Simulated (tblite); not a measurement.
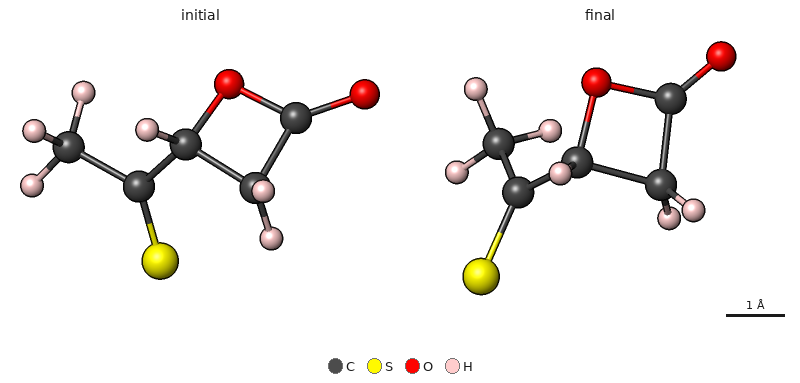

The structure of C$_{5}$H$_{6}$O$_{2}$S before (left) and after (right) a relaxation, at one scale.

Style: ball-and-stick. Shown at a tilt.

These are results of GFN2-xTB geometry optimisation, gas phase (tblite), not measurements. 

Question: Describe what moved and what it gained.

Answer: Over 142 geometry steps the energy falls by 1.782 eV. The S atom moves most after the best rigid fit: 1.85 Å. Largest moves by element: S 1.85 Å, H 1.36 Å, O 1.04 Å, C 0.61 Å. Among the contacts that change: C–S 1.428 → 1.622 Å, C–O 1.267 → 1.185 Å, C–O 1.392 → 1.444 Å, C–C 1.509 → 1.547 Å. Bond angles that change, for instance: H–C–H 118.8° → 109.8°, C–C–H 109.3° → 115.2°, O–C–H 115.8° → 110.8°. Groups turn about C–C by about 85°.
